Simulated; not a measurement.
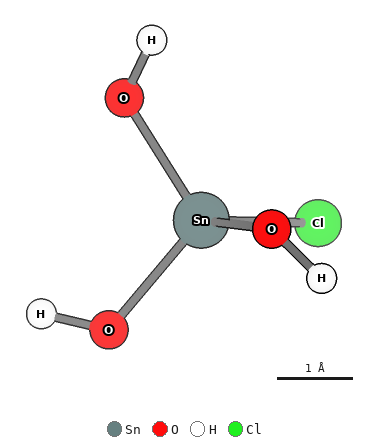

Figure 1. The structure as given in the input (ball-and-stick view, seen at a tilt). Sticks mark near contacts.

## Run report: SnH₃ClO₃, molecular dynamics (part 1 of 4)

- system: SnH₃ClO₃
- method: RHF/def2-SVP

It belongs to a series of runs on one base structure; here: dynamics from the start.

## Input
```yaml
crystal:
  periodic: [false, false, false]
  atoms:
    - { symbol: Sn, position_ang: [-0.175656, -0.2134, -0.045611] }
    - { symbol: O, position_ang: [0.096963, -0.351521, 1.862734] }
    - { symbol: H, position_ang: [-0.586783, -0.054256, 2.444769] }
    - { symbol: O, position_ang: [1.56372, -0.230383, -0.885494] }
    - { symbol: H, position_ang: [2.315765, -0.390088, -0.333601] }
    - { symbol: O, position_ang: [-1.138442, 1.425504, -0.403819] }
    - { symbol: H, position_ang: [-1.488489, 1.577259, -1.269095] }
    - { symbol: Cl, position_ang: [-1.422979, -1.995215, -0.865082] }
basis:
  gaussian: { orbitals: def2-SVP }
hamiltonian:
  xc: hf
md:
  timestep: 0.25
  n_steps: 300
  ensemble: nvt_langevin
  temperature: 300.0
  initial_velocities: maxwell_boltzmann
  seed: 889202
  friction: 0.001
  temperature_schedule:
    - { n_steps: 75, end_temperature: 300.0 }
    - { n_steps: 225, end_temperature: 900.0 }
```

Command:
```bash
dft run input.yaml --threads 2 --pin off --max-ram 3072MiB --backend cpu --events-out ev --progress --plain --runs-dir out
```

## What the program printed
```
Engine: dft, aarch64-unknown-linux-gnu
Functional definition: HF
  exchange = exact_x
  correlation = 0
1125 factors; integrals over basis functions are off by at most 2.0e-4 eV
mean field evaluation 1: about -24455.8192 eV, gradient 5.4e1 eV
mean field evaluation 2: about -24455.8278 eV, gradient 5.4e1 eV
mean field evaluation 4: about -24461.2648 eV, gradient 2.5e0 eV
mean field evaluation 8: about -24461.2859 eV, gradient 1.2e-4 eV
mean field -24461.28591871 eV, -898.9356770574 hartree, gradient 2.1e-5 eV, S^2 0.000000; 0 other end points of the search recorded, 0 dependent functions left out
the calculation of the forces begins
reference -24461.28591871 eV, -898.9356770574 hartree; 33, 33 occupied and 68, 68 virtual orbitals, 1125 factors
md step     0: t =     0.00 fs  T =   262.5 K (target 300.0 K)  F+E_penalty+E_count = -24461.28591871 eV  E_kin = 0.271446 eV  (28 SCF iters)
these checks for a lower state are left out or cut short: starts, cluster_reference, orbital_swaps, neighbouring_geometries, increment
1125 factors; integrals over basis functions are off by at most 2.1e-4 eV
mean field evaluation 16: about -24461.2840 eV, gradient 1.4e-4 eV
mean field -24461.28395003 eV, -898.9356047098 hartree, gradient 6.3e-6 eV, S^2 0.000000; 0 other end points of the search recorded, 0 dependent functions left out
the calculation of the forces begins
reference -24461.28395003 eV, -898.9356047098 hartree; 33, 33 occupied and 68, 68 virtual orbitals, 1125 factors
md step     1: t =     0.25 fs  T =   266.8 K (target 300.0 K)  F+E_penalty+E_count = -24461.28395003 eV  E_kin = 0.275881 eV  (29 SCF iters)
[... from here on the SCF iterations and repeated set-up lines of each step are left out, up to the last step ...]
md step     2: t =     0.50 fs  T =   254.6 K (target 300.0 K)  F+E_penalty+E_count = -24461.27836211 eV  E_kin = 0.263270 eV  (29 SCF iters)
md step     3: t =     0.75 fs  T =   243.7 K (target 300.0 K)  F+E_penalty+E_count = -24461.26996251 eV  E_kin = 0.252010 eV  (29 SCF iters)
md step     4: t =     1.00 fs  T =   231.6 K (target 300.0 K)  F+E_penalty+E_count = -24461.25974781 eV  E_kin = 0.239470 eV  (29 SCF iters)
md step     5: t =     1.25 fs  T =   223.2 K (target 300.0 K)  F+E_penalty+E_count = -24461.24898317 eV  E_kin = 0.230821 eV  (29 SCF iters)
md step     6: t =     1.50 fs  T =   215.6 K (target 300.0 K)  F+E_penalty+E_count = -24461.23901197 eV  E_kin = 0.222908 eV  (29 SCF iters)
md step     7: t =     1.75 fs  T =   208.1 K (target 300.0 K)  F+E_penalty+E_count = -24461.23099695 eV  E_kin = 0.215157 eV  (29 SCF iters)
md step     8: t =     2.00 fs  T =   204.0 K (target 300.0 K)  F+E_penalty+E_count = -24461.22574208 eV  E_kin = 0.210990 eV  (29 SCF iters)
md step     9: t =     2.25 fs  T =   199.3 K (target 300.0 K)  F+E_penalty+E_count = -24461.22378868 eV  E_kin = 0.206107 eV  (29 SCF iters)
md step    10: t =     2.50 fs  T =   200.7 K (target 300.0 K)  F+E_penalty+E_count = -24461.22544745 eV  E_kin = 0.207490 eV  (29 SCF iters)
md step    11: t =     2.75 fs  T =   204.7 K (target 300.0 K)  F+E_penalty+E_count = -24461.23015461 eV  E_kin = 0.211716 eV  (29 SCF iters)
md step    12: t =     3.00 fs  T =   209.7 K (target 300.0 K)  F+E_penalty+E_count = -24461.23700089 eV  E_kin = 0.216848 eV  (29 SCF iters)
md step    13: t =     3.25 fs  T =   216.9 K (target 300.0 K)  F+E_penalty+E_count = -24461.24496523 eV  E_kin = 0.224308 eV  (29 SCF iters)
md step    14: t =     3.50 fs  T =   223.9 K (target 300.0 K)  F+E_penalty+E_count = -24461.25270110 eV  E_kin = 0.231557 eV  (29 SCF iters)
md step    15: t =     3.75 fs  T =   230.1 K (target 300.0 K)  F+E_penalty+E_count = -24461.25888380 eV  E_kin = 0.237988 eV  (29 SCF iters)
md step    16: t =     4.00 fs  T =   236.6 K (target 300.0 K)  F+E_penalty+E_count = -24461.26226281 eV  E_kin = 0.244636 eV  (29 SCF iters)
md step    17: t =     4.25 fs  T =   238.5 K (target 300.0 K)  F+E_penalty+E_count = -24461.26184777 eV  E_kin = 0.246623 eV  (29 SCF iters)
md step    18: t =     4.50 fs  T =   232.6 K (target 300.0 K)  F+E_penalty+E_count = -24461.25719549 eV  E_kin = 0.240578 eV  (29 SCF iters)
md step    19: t =     4.75 fs  T =   222.8 K (target 300.0 K)  F+E_penalty+E_count = -24461.24873030 eV  E_kin = 0.230361 eV  (29 SCF iters)
md step    20: t =     5.00 fs  T =   210.4 K (target 300.0 K)  F+E_penalty+E_count = -24461.23755932 eV  E_kin = 0.217581 eV  (29 SCF iters)
md step    21: t =     5.25 fs  T =   198.2 K (target 300.0 K)  F+E_penalty+E_count = -24461.22505105 eV  E_kin = 0.204989 eV  (29 SCF iters)
md step    22: t =     5.50 fs  T =   182.2 K (target 300.0 K)  F+E_penalty+E_count = -24461.21273165 eV  E_kin = 0.188436 eV  (29 SCF iters)
md step    23: t =     5.75 fs  T =   172.1 K (target 300.0 K)  F+E_penalty+E_count = -24461.20238024 eV  E_kin = 0.177929 eV  (29 SCF iters)
md step    24: t =     6.00 fs  T =   167.8 K (target 300.0 K)  F+E_penalty+E_count = -24461.19545399 eV  E_kin = 0.173482 eV  (29 SCF iters)
md step    25: t =     6.25 fs  T =   166.1 K (target 300.0 K)  F+E_penalty+E_count = -24461.19284304 eV  E_kin = 0.171801 eV  (30 SCF iters)
md step    26: t =     6.50 fs  T =   169.9 K (target 300.0 K)  F+E_penalty+E_count = -24461.19453271 eV  E_kin = 0.175688 eV  (29 SCF iters)
md step    27: t =     6.75 fs  T =   174.7 K (target 300.0 K)  F+E_penalty+E_count = -24461.19995937 eV  E_kin = 0.180650 eV  (29 SCF iters)
md step    28: t =     7.00 fs  T =   181.7 K (target 300.0 K)  F+E_penalty+E_count = -24461.20777916 eV  E_kin = 0.187924 eV  (29 SCF iters)
md step    29: t =     7.25 fs  T =   192.6 K (target 300.0 K)  F+E_penalty+E_count = -24461.21616495 eV  E_kin = 0.199198 eV  (29 SCF iters)
md step    30: t =     7.50 fs  T =   199.4 K (target 300.0 K)  F+E_penalty+E_count = -24461.22341583 eV  E_kin = 0.206232 eV  (29 SCF iters)
md step    31: t =     7.75 fs  T =   202.2 K (target 300.0 K)  F+E_penalty+E_count = -24461.22796680 eV  E_kin = 0.209052 eV  (29 SCF iters)
md step    32: t =     8.00 fs  T =   206.4 K (target 300.0 K)  F+E_penalty+E_count = -24461.22872766 eV  E_kin = 0.213463 eV  (29 SCF iters)
md step    33: t =     8.25 fs  T =   201.8 K (target 300.0 K)  F+E_penalty+E_count = -24461.22531894 eV  E_kin = 0.208636 eV  (29 SCF iters)
md step    34: t =     8.50 fs  T =   196.7 K (target 300.0 K)  F+E_penalty+E_count = -24461.21823587 eV  E_kin = 0.203411 eV  (29 SCF iters)
md step    35: t =     8.75 fs  T =   189.7 K (target 300.0 K)  F+E_penalty+E_count = -24461.20847388 eV  E_kin = 0.196119 eV  (29 SCF iters)
md step    36: t =     9.00 fs  T =   177.1 K (target 300.0 K)  F+E_penalty+E_count = -24461.19732283 eV  E_kin = 0.183087 eV  (29 SCF iters)
md step    37: t =     9.25 fs  T =   163.2 K (target 300.0 K)  F+E_penalty+E_count = -24461.18617569 eV  E_kin = 0.168745 eV  (29 SCF iters)
md step    38: t =     9.50 fs  T =   155.6 K (target 300.0 K)  F+E_penalty+E_count = -24461.17639278 eV  E_kin = 0.160871 eV  (29 SCF iters)
md step    39: t =     9.75 fs  T =   150.3 K (target 300.0 K)  F+E_penalty+E_count = -24461.16901494 eV  E_kin = 0.155403 eV  (29 SCF iters)
md step    40: t =    10.00 fs  T =   147.3 K (target 300.0 K)  F+E_penalty+E_count = -24461.16487093 eV  E_kin = 0.152291 eV  (30 SCF iters)
md step    41: t =    10.25 fs  T =   147.4 K (target 300.0 K)  F+E_penalty+E_count = -24461.16444316 eV  E_kin = 0.152419 eV  (22 SCF iters)
md step    42: t =    10.50 fs  T =   150.7 K (target 300.0 K)  F+E_penalty+E_count = -24461.16763141 eV  E_kin = 0.155869 eV  (30 SCF iters)
md step    43: t =    10.75 fs  T =   157.0 K (target 300.0 K)  F+E_penalty+E_count = -24461.17390303 eV  E_kin = 0.162308 eV  (30 SCF iters)
md step    44: t =    11.00 fs  T =   161.1 K (target 300.0 K)  F+E_penalty+E_count = -24461.18238540 eV  E_kin = 0.166555 eV  (30 SCF iters)
md step    45: t =    11.25 fs  T =   170.4 K (target 300.0 K)  F+E_penalty+E_count = -24461.19211475 eV  E_kin = 0.176188 eV  (29 SCF iters)
md step    46: t =    11.50 fs  T =   180.4 K (target 300.0 K)  F+E_penalty+E_count = -24461.20171331 eV  E_kin = 0.186583 eV  (29 SCF iters)
md step    47: t =    11.75 fs  T =   187.5 K (target 300.0 K)  F+E_penalty+E_count = -24461.20963589 eV  E_kin = 0.193879 eV  (29 SCF iters)
md step    48: t =    12.00 fs  T =   189.8 K (target 300.0 K)  F+E_penalty+E_count = -24461.21474472 eV  E_kin = 0.196310 eV  (29 SCF iters)
md step    49: t =    12.25 fs  T =   192.6 K (target 300.0 K)  F+E_penalty+E_count = -24461.21634574 eV  E_kin = 0.199158 eV  (29 SCF iters)
md step    50: t =    12.50 fs  T =   191.0 K (target 300.0 K)  F+E_penalty+E_count = -24461.21402677 eV  E_kin = 0.197510 eV  (29 SCF iters)
md step    51: t =    12.75 fs  T =   186.1 K (target 300.0 K)  F+E_penalty+E_count = -24461.20806591 eV  E_kin = 0.192489 eV  (29 SCF iters)
md step    52: t =    13.00 fs  T =   176.5 K (target 300.0 K)  F+E_penalty+E_count = -24461.19956250 eV  E_kin = 0.182517 eV  (29 SCF iters)
md step    53: t =    13.25 fs  T =   166.9 K (target 300.0 K)  F+E_penalty+E_count = -24461.19009125 eV  E_kin = 0.172541 eV  (29 SCF iters)
md step    54: t =    13.50 fs  T =   157.3 K (target 300.0 K)  F+E_penalty+E_count = -24461.18137897 eV  E_kin = 0.162620 eV  (29 SCF iters)
md step    55: t =    13.75 fs  T =   151.1 K (target 300.0 K)  F+E_penalty+E_count = -24461.17517847 eV  E_kin = 0.156264 eV  (30 SCF iters)
md step    56: t =    14.00 fs  T =   147.3 K (target 300.0 K)  F+E_penalty+E_count = -24461.17279237 eV  E_kin = 0.152299 eV  (30 SCF iters)
md step    57: t =    14.25 fs  T =   148.8 K (target 300.0 K)  F+E_penalty+E_count = -24461.17474517 eV  E_kin = 0.153878 eV  (29 SCF iters)
md step    58: t =    14.50 fs  T =   159.1 K (target 300.0 K)  F+E_penalty+E_count = -24461.18098367 eV  E_kin = 0.164488 eV  (30 SCF iters)
md step    59: t =    14.75 fs  T =   166.8 K (target 300.0 K)  F+E_penalty+E_count = -24461.19043888 eV  E_kin = 0.172521 eV  (29 SCF iters)
md step    60: t =    15.00 fs  T =   177.1 K (target 300.0 K)  F+E_penalty+E_count = -24461.20163514 eV  E_kin = 0.183175 eV  (29 SCF iters)
md step    61: t =    15.25 fs  T =   188.6 K (target 300.0 K)  F+E_penalty+E_count = -24461.21299609 eV  E_kin = 0.195075 eV  (29 SCF iters)
md step    62: t =    15.50 fs  T =   197.8 K (target 300.0 K)  F+E_penalty+E_count = -24461.22282867 eV  E_kin = 0.204552 eV  (29 SCF iters)
md step    63: t =    15.75 fs  T =   206.2 K (target 300.0 K)  F+E_penalty+E_count = -24461.22976736 eV  E_kin = 0.213274 eV  (29 SCF iters)
md step    64: t =    16.00 fs  T =   209.8 K (target 300.0 K)  F+E_penalty+E_count = -24461.23303871 eV  E_kin = 0.216970 eV  (29 SCF iters)
md step    65: t =    16.25 fs  T =   207.4 K (target 300.0 K)  F+E_penalty+E_count = -24461.23244865 eV  E_kin = 0.214468 eV  (29 SCF iters)
md step    66: t =    16.50 fs  T =   203.0 K (target 300.0 K)  F+E_penalty+E_count = -24461.22838869 eV  E_kin = 0.209913 eV  (29 SCF iters)
md step    67: t =    16.75 fs  T =   195.5 K (target 300.0 K)  F+E_penalty+E_count = -24461.22163787 eV  E_kin = 0.202162 eV  (29 SCF iters)
md step    68: t =    17.00 fs  T =   185.0 K (target 300.0 K)  F+E_penalty+E_count = -24461.21325773 eV  E_kin = 0.191317 eV  (29 SCF iters)
md step    69: t =    17.25 fs  T =   180.5 K (target 300.0 K)  F+E_penalty+E_count = -24461.20479650 eV  E_kin = 0.186681 eV  (29 SCF iters)
md step    70: t =    17.50 fs  T =   171.1 K (target 300.0 K)  F+E_penalty+E_count = -24461.19760886 eV  E_kin = 0.176949 eV  (29 SCF iters)
md step    71: t =    17.75 fs  T =   165.9 K (target 300.0 K)  F+E_penalty+E_count = -24461.19274741 eV  E_kin = 0.171556 eV  (29 SCF iters)
md step    72: t =    18.00 fs  T =   166.6 K (target 300.0 K)  F+E_penalty+E_count = -24461.19117147 eV  E_kin = 0.172256 eV  (30 SCF iters)
md step    73: t =    18.25 fs  T =   169.9 K (target 300.0 K)  F+E_penalty+E_count = -24461.19326995 eV  E_kin = 0.175723 eV  (30 SCF iters)
md step    74: t =    18.50 fs  T =   174.8 K (target 300.0 K)  F+E_penalty+E_count = -24461.19890518 eV  E_kin = 0.180752 eV  (30 SCF iters)
md step    75: t =    18.75 fs  T =   185.6 K (target 300.0 K)  F+E_penalty+E_count = -24461.20766895 eV  E_kin = 0.191927 eV  (29 SCF iters)
md step    76: t =    19.00 fs  T =   196.6 K (target 301.3 K)  F+E_penalty+E_count = -24461.21855555 eV  E_kin = 0.203277 eV  (29 SCF iters)
md step    77: t =    19.25 fs  T =   202.8 K (target 304.0 K)  F+E_penalty+E_count = -24461.23030567 eV  E_kin = 0.209709 eV  (29 SCF iters)
md step    78: t =    19.50 fs  T =   215.3 K (target 306.7 K)  F+E_penalty+E_count = -24461.24159925 eV  E_kin = 0.222624 eV  (29 SCF iters)
md step    79: t =    19.75 fs  T =   220.3 K (target 309.3 K)  F+E_penalty+E_count = -24461.25089040 eV  E_kin = 0.227850 eV  (29 SCF iters)
md step    80: t =    20.00 fs  T =   227.6 K (target 312.0 K)  F+E_penalty+E_count = -24461.25703779 eV  E_kin = 0.235398 eV  (29 SCF iters)
md step    81: t =    20.25 fs  T =   227.9 K (target 314.7 K)  F+E_penalty+E_count = -24461.25925604 eV  E_kin = 0.235689 eV  (29 SCF iters)
md step    82: t =    20.50 fs  T =   225.8 K (target 317.3 K)  F+E_penalty+E_count = -24461.25718362 eV  E_kin = 0.233530 eV  (29 SCF iters)
md step    83: t =    20.75 fs  T =   219.2 K (target 320.0 K)  F+E_penalty+E_count = -24461.25116622 eV  E_kin = 0.226702 eV  (29 SCF iters)
md step    84: t =    21.00 fs  T =   209.5 K (target 322.7 K)  F+E_penalty+E_count = -24461.24221049 eV  E_kin = 0.216678 eV  (29 SCF iters)
md step    85: t =    21.25 fs  T =   200.3 K (target 325.3 K)  F+E_penalty+E_count = -24461.23196781 eV  E_kin = 0.207084 eV  (29 SCF iters)
md step    86: t =    21.50 fs  T =   192.7 K (target 328.0 K)  F+E_penalty+E_count = -24461.22252371 eV  E_kin = 0.199267 eV  (30 SCF iters)
md step    87: t =    21.75 fs  T =   184.6 K (target 330.7 K)  F+E_penalty+E_count = -24461.21552179 eV  E_kin = 0.190886 eV  (29 SCF iters)
md step    88: t =    22.00 fs  T =   183.4 K (target 333.3 K)  F+E_penalty+E_count = -24461.21206550 eV  E_kin = 0.189613 eV  (29 SCF iters)
md step    89: t =    22.25 fs  T =   186.1 K (target 336.0 K)  F+E_penalty+E_count = -24461.21287417 eV  E_kin = 0.192415 eV  (29 SCF iters)
md step    90: t =    22.50 fs  T =   186.7 K (target 338.7 K)  F+E_penalty+E_count = -24461.21748820 eV  E_kin = 0.193027 eV  (29 SCF iters)
md step    91: t =    22.75 fs  T =   193.6 K (target 341.3 K)  F+E_penalty+E_count = -24461.22480682 eV  E_kin = 0.200172 eV  (38 SCF iters)
md step    92: t =    23.00 fs  T =   204.1 K (target 344.0 K)  F+E_penalty+E_count = -24461.23383517 eV  E_kin = 0.211005 eV  (38 SCF iters)
md step    93: t =    23.25 fs  T =   209.2 K (target 346.7 K)  F+E_penalty+E_count = -24461.24298193 eV  E_kin = 0.216348 eV  (38 SCF iters)
md step    94: t =    23.50 fs  T =   217.6 K (target 349.3 K)  F+E_penalty+E_count = -24461.25059115 eV  E_kin = 0.225007 eV  (38 SCF iters)
md step    95: t =    23.75 fs  T =   224.7 K (target 352.0 K)  F+E_penalty+E_count = -24461.25539371 eV  E_kin = 0.232388 eV  (38 SCF iters)
md step    96: t =    24.00 fs  T =   226.9 K (target 354.7 K)  F+E_penalty+E_count = -24461.25647089 eV  E_kin = 0.234647 eV  (38 SCF iters)
md step    97: t =    24.25 fs  T =   219.3 K (target 357.3 K)  F+E_penalty+E_count = -24461.25355195 eV  E_kin = 0.226732 eV  (61 SCF iters)
md step    98: t =    24.50 fs  T =   211.9 K (target 360.0 K)  F+E_penalty+E_count = -24461.24709156 eV  E_kin = 0.219099 eV  (38 SCF iters)
md step    99: t =    24.75 fs  T =   202.9 K (target 362.7 K)  F+E_penalty+E_count = -24461.23796248 eV  E_kin = 0.209794 eV  (38 SCF iters)
md step   100: t =    25.00 fs  T =   191.8 K (target 365.3 K)  F+E_penalty+E_count = -24461.22730379 eV  E_kin = 0.198367 eV  (38 SCF iters)
md step   101: t =    25.25 fs  T =   181.3 K (target 368.0 K)  F+E_penalty+E_count = -24461.21647015 eV  E_kin = 0.187523 eV  (38 SCF iters)
md step   102: t =    25.50 fs  T =   174.8 K (target 370.7 K)  F+E_penalty+E_count = -24461.20662837 eV  E_kin = 0.180758 eV  (39 SCF iters)
md step   103: t =    25.75 fs  T =   170.0 K (target 373.3 K)  F+E_penalty+E_count = -24461.19862682 eV  E_kin = 0.175807 eV  (39 SCF iters)
md step   104: t =    26.00 fs  T =   166.8 K (target 376.0 K)  F+E_penalty+E_count = -24461.19331899 eV  E_kin = 0.172464 eV  (38 SCF iters)
```

Timing: a run of the calculation behind this (8 atoms in its input) took 16 min on 2 threads of Intel Xeon Platinum 8259CL (Skylake/Cascade Lake), with a peak memory of 0.24 GiB. The host was shared with other jobs. The program was a development build.
